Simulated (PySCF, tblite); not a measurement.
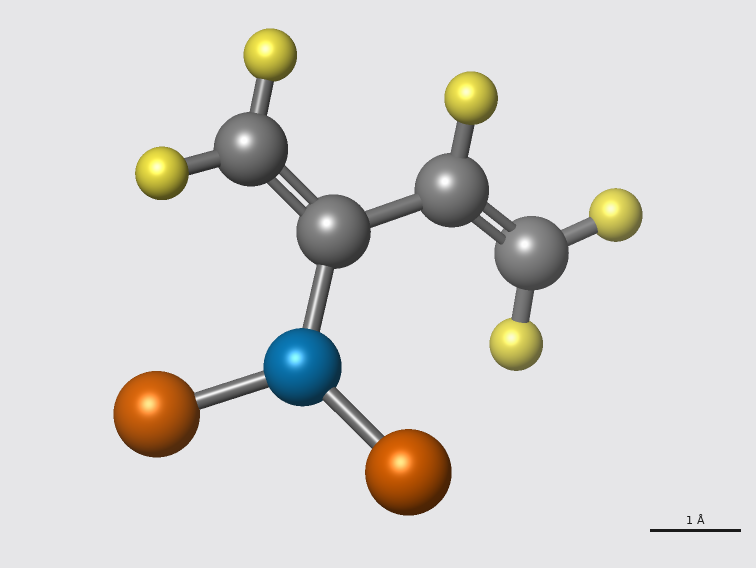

Rendered structure (ball-and-stick style). Colours: carbon grey, boron blue, chlorine orange, hydrogen yellow.

The geometry was computed by an optimisation with GFN2-xTB. A GFN2-xTB frequency run at this geometry shows a minimum.

Identify the structure.

It has 12 atoms: 4 carbon, 5 hydrogen, 1 boron and 2 chlorine (C4H5BCl2). As SMILES it reads `C=CC(=C)B(Cl)Cl`. It has no ring. Among its groups: alkene. The point group is C1. Coordination: 4 C trigonal planar; 1 B trigonal planar.

More results for the same structure follow; atom numbers are the same in all pictures, views and colours differ.

**Geometry**

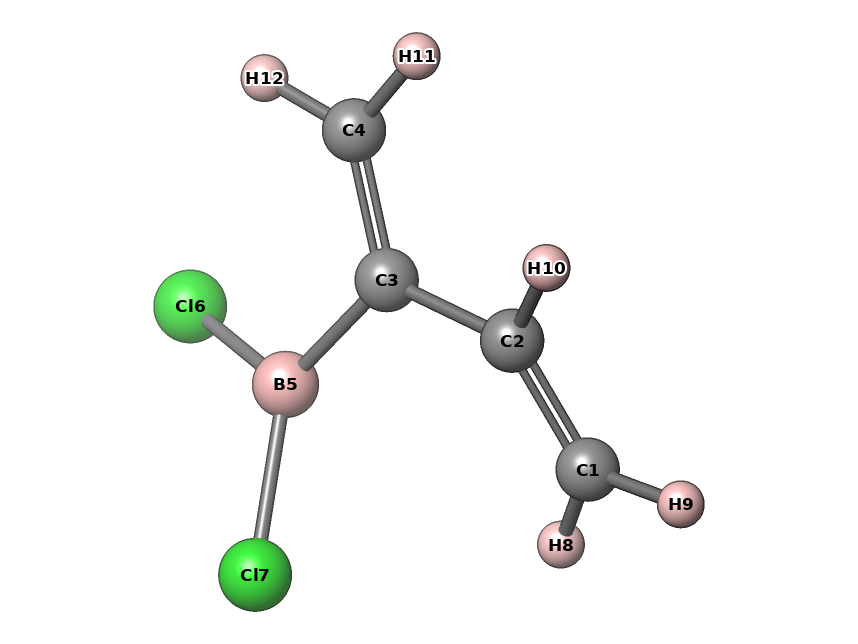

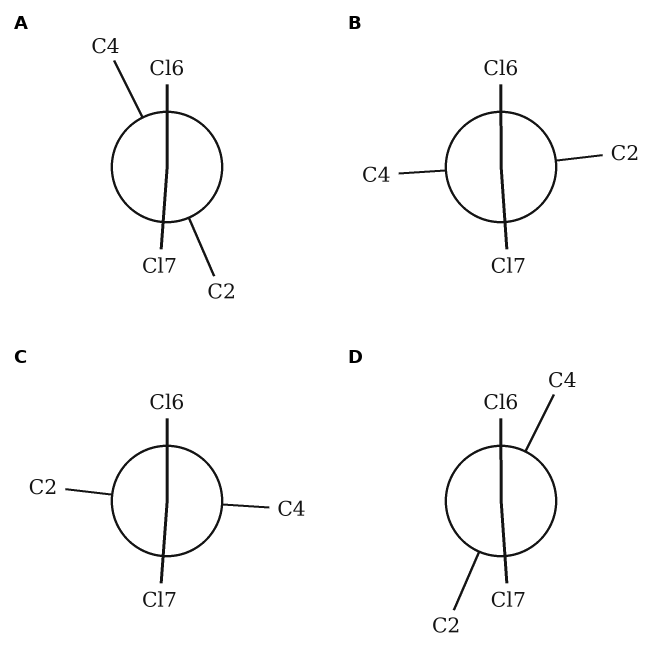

Depth is shown by fading: the farther an atom, the more it takes the colour of the background. Bonds that would overlap in a projection are set slightly apart. A GFN2-xTB frequency run at this geometry shows a minimum.

> Which Newman projection shows the view along B5–C3, with B5 in front?

D. The torsion angle Cl6–B5–C3–C2 is −157°, antiperiplanar (anti).

**Electronic properties**

A GFN2-xTB frequency run at this geometry shows a minimum. Properties computed with B3LYP/def2-SVPD, gas phase (PySCF 2.14.0). Excitations: vertical, linear response.

> What is the dipole moment?

1.52 D.

> Give the HOMO energy (Kohn–Sham orbital) at this level.

−7.00 eV.

> Give the brightest of the 8 lowest singlets at this level.

5.80 eV.

> Give the HOMO–LUMO gap at this level.

4.76 eV.

**Bond orders**

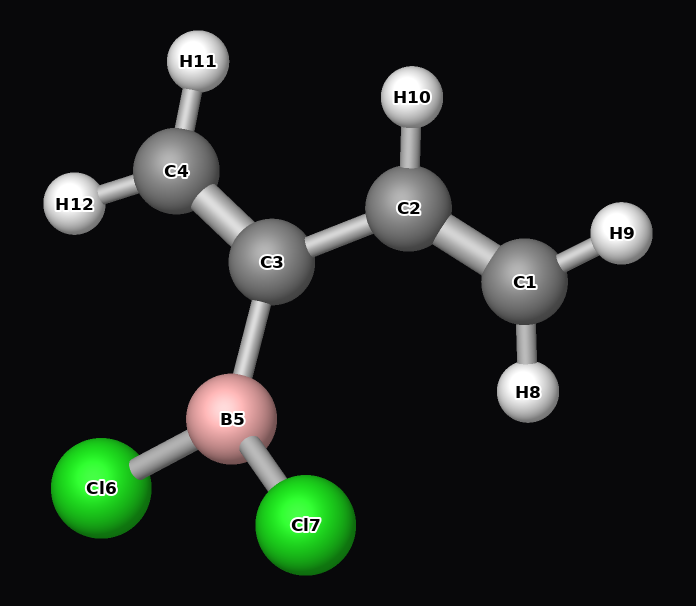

The thickness of each stick grows with its Mayer bond order. A GFN2-xTB frequency run at this geometry shows a minimum. Level of theory: PBE0/pcSseg-1 (PySCF 2.14.0).

List the Mayer bond orders of C1–C2, C1–H8, C1–H9, C2–C3, C2–H10, C3–C4, C3–B5, C4–H11, C4–H12, B5–Cl6, B5–Cl7.

| bond | Mayer order | length (Å) |
| --- | --- | --- |
| C1–C2 | 1.94 | 1.326 |
| C1–H8 | 0.95 | 1.076 |
| C1–H9 | 0.95 | 1.077 |
| C2–C3 | 1.07 | 1.466 |
| C2–H10 | 0.96 | 1.083 |
| C3–C4 | 1.88 | 1.344 |
| C3–B5 | 0.95 | 1.569 |
| C4–H11 | 0.95 | 1.078 |
| C4–H12 | 0.94 | 1.076 |
| B5–Cl6 | 1.15 | 1.723 |
| B5–Cl7 | 1.17 | 1.719 |

**Quadrupole coupling**

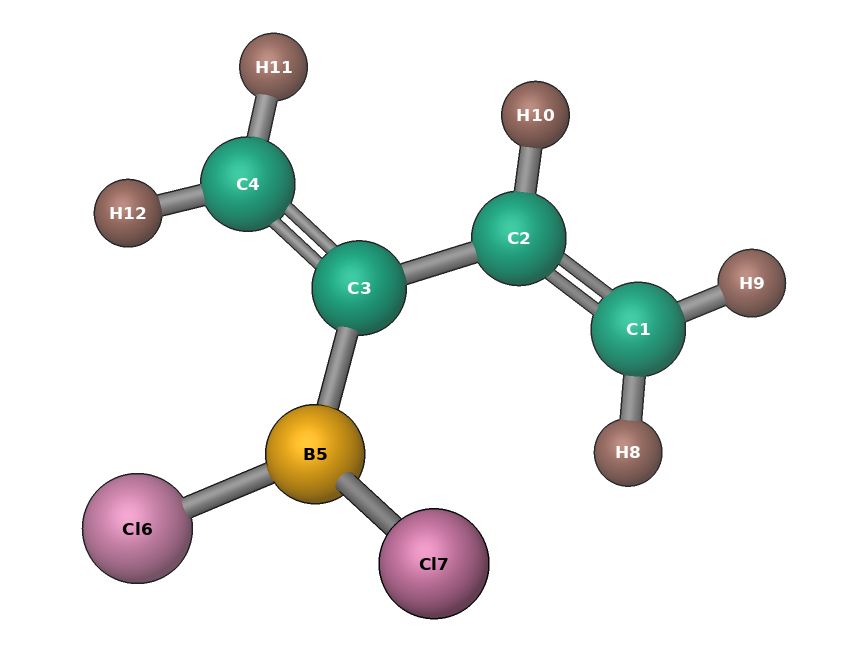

A GFN2-xTB frequency run at this geometry shows a minimum. Electric field gradients from the ground-state density, PBE0/pcSseg-1 (PySCF 2.14.0), non-relativistic apart from any core potentials.

Give the largest field-gradient component, the quadrupole coupling constant and the asymmetry for 11B at B5 (Q = 40.59 mb), 35Cl at Cl6 (Q = −81.7 mb), 35Cl at Cl7 (Q = −81.7 mb), 2H at H8 (Q = 2.86 mb), 2H at H9 (Q = 2.86 mb).

| atom | V_zz (a.u.) | e²qQ/h (MHz) | η |
| --- | --- | --- | --- |
| B5 | 0.352 | 3.36 | 0.67 |
| Cl6 | 2.066 | −39.7 | 0.69 |
| Cl7 | 2.082 | −40.0 | 0.75 |
| H8 | 0.335 | 0.225 | 0.06 |
| H9 | 0.337 | 0.227 | 0.05 |

The geometry is semi-empirical. Around B such bond lengths and angles can be off by a tenth of an ångström or more and by several degrees, and values that hang on the shape move with them.

Wall-clock times with 12 atoms in the input: PBE0/pcSseg-1 NMR shielding in PySCF, 34 s; TDDFT B3LYP/def2-SVPD in PySCF, 37 s. They ran on one thread of Arm Neoverse V1. The times give a sense of scale, and aren't a controlled comparison. The hosts were shared with other jobs.
